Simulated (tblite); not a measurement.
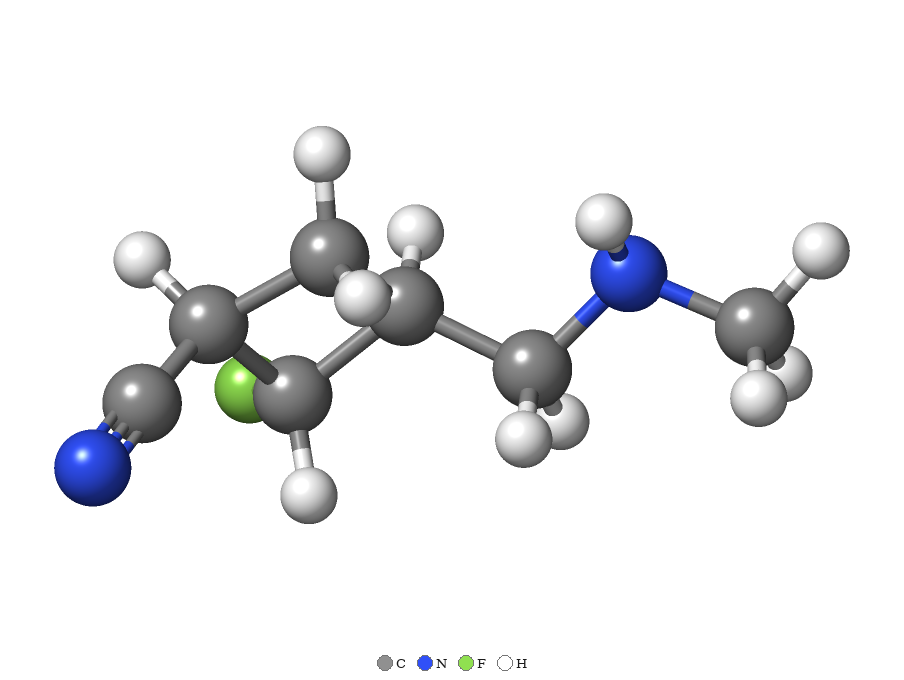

(Drawn from a calculation with tblite.)

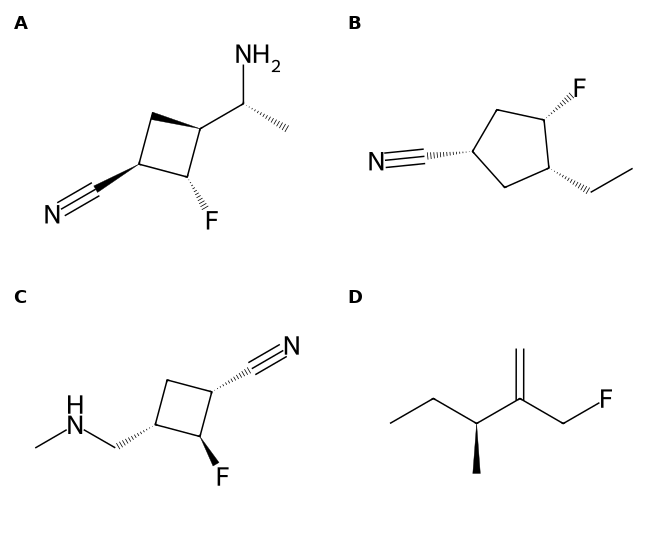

> Which structural formula matches the 3D model?

C, `CNC[C@@H]1C[C@H](C#N)[C@H]1F`.

Cost: 4 timed runs behind this (inputs of 21 to 22 atoms) took 0.57 to 0.75 s of wall time each, on one thread of Arm Neoverse V2. The hosts were shared with other jobs, which can slow a run.
